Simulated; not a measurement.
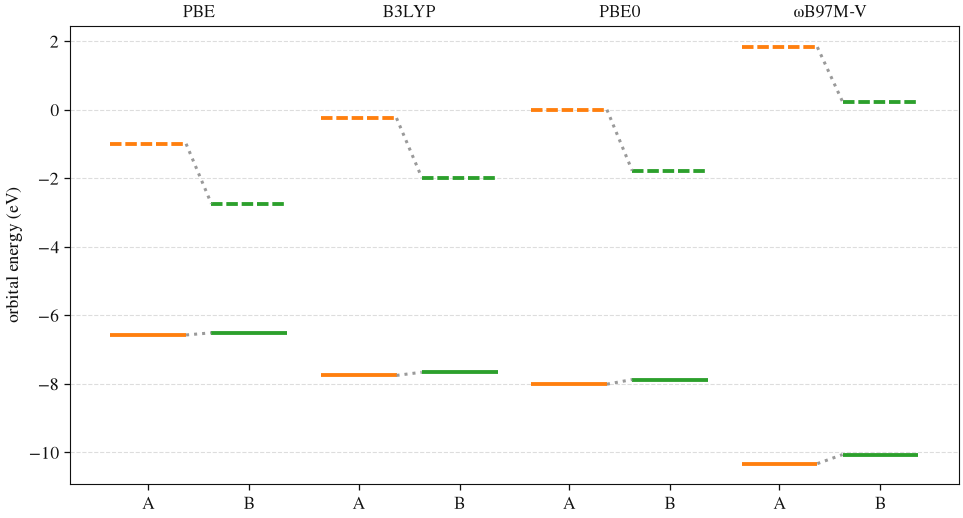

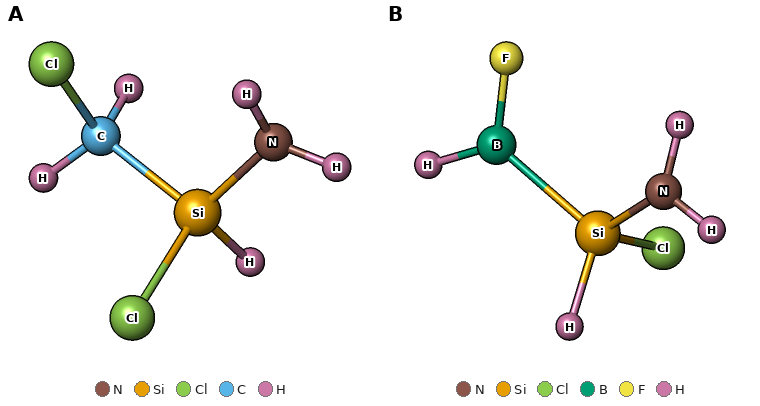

One change: A, CH₅Cl₂NSi (SMILES N[Si@@H](Cl)CCl), becomes B, BSiNH₄ClF (SMILES N[Si@H](Cl)BF). CH₂Cl (bound through C) on Si is replaced by BHF (bound through B). HOMO (solid) and LUMO (dashed) computed in def2-TZVPP at PBE0-D4/def2-TZVP geometries, both minima by their frequencies, gas phase. Empty levels above zero depend strongly on the basis.

Q: What does the change do to HOMO and LUMO?

A: PBE: the HOMO rises by 0.06 eV, the LUMO falls by 1.75 eV, and the separation goes from 5.58 to 3.77 eV. B3LYP: the HOMO rises by 0.09 eV, the LUMO falls by 1.74 eV, and the separation goes from 7.51 to 5.68 eV. PBE0: the HOMO rises by 0.14 eV, the LUMO falls by 1.78 eV, and the separation goes from 8.01 to 6.10 eV. ωB97M-V: the HOMO rises by 0.26 eV, the LUMO falls by 1.60 eV, and the separation goes from 12.16 to 10.30 eV.

Q: Do the functionals agree on the effect?

A: They agree on the direction for both levels; the HOMO shift lies between 0.06 and 0.26 eV and the LUMO shift between −1.78 and −1.60 eV, while the separations themselves differ by up to 6.6 eV between functionals.

Caveats: one conformer of each flexible molecule.
